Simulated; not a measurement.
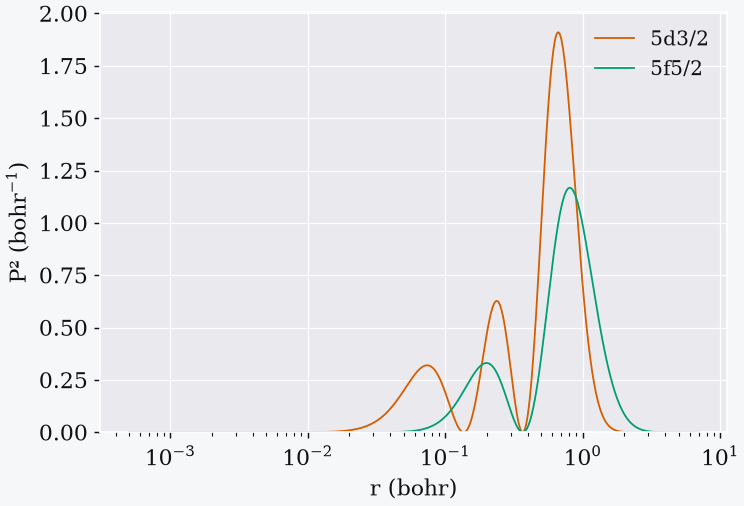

Fm⁴⁺ (Z = 100, 96 electrons); electrons: [Rn] 5f10 (open shells shared over both j by 2j + 1). The calculation used the in-house radial solver at this level: Dirac Kohn-Sham, BLYP, spin-unpolarised, spherical densities, finite nucleus.

```
Z 100
configuration [Rn] 5f10 7s0 6d0
relativity Dirac
functional b88,lyp
spin unpolarised
j_filling average
nucleus finite rms 5.8852 fm
c 137.035999084
```

The plot shows the radial probability densities P² (large components) of 5d3/2 and 5f5/2.

Question: Describe it and give its main numbers.

Answer: 5d3/2: outer maximum at 0.665 bohr, ⟨r⟩ = 0.725 bohr, 2 nodes, eigenvalue −192.7 eV; 5f5/2: outer maximum at 0.807 bohr, ⟨r⟩ = 1.01 bohr, 1 node, eigenvalue −52.1 eV.

Timing: the run behind this took 0.22 s (wall time) on one thread (processor not recorded).
